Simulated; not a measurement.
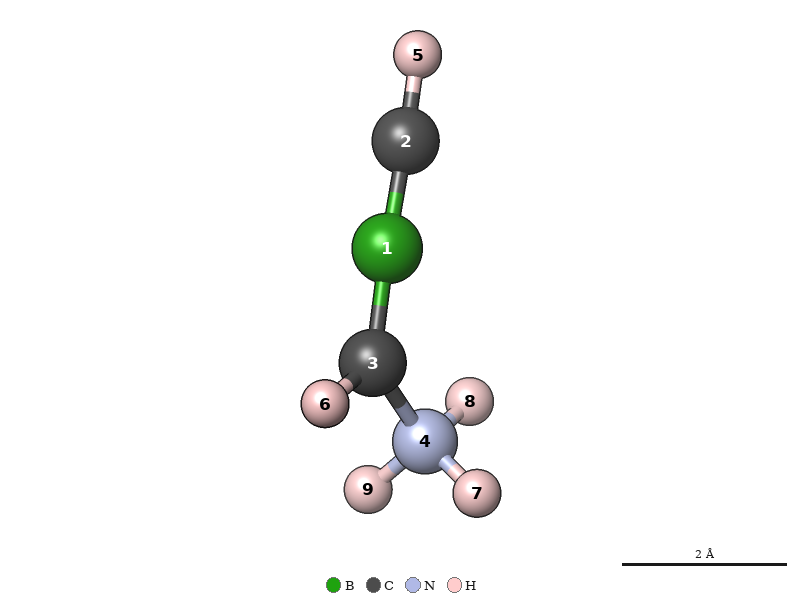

The view is orthographic, and the bar gives the scale. Charge +1, singlet. The computed structure is the end point of a PBE0-D4/def2-TZVP optimisation. No frequency run is at hand to confirm it as a minimum.

Write Cartesian coordinates in Å in the frame of the picture: x to the right, y up, z towards the viewer, origin at the mean of the atomic positions.

```xyz
9
C2H5BN
B   -0.22   1.09   0.35
C    0.00   2.40   0.11
C   -0.40  -0.31   0.53
N    0.24  -1.27  -0.39
H    0.15   3.45  -0.04
H   -0.98  -0.81   1.29
H    0.87  -1.91   0.11
H    0.78  -0.78  -1.10
H   -0.45  -1.86  -0.86
```

The PBE0-D4/def2-TZVP run behind this (9 atoms in its input) took 17 s on 2 threads of Arm Neoverse V2. The host was shared, so the time is rough. The program was a development build.
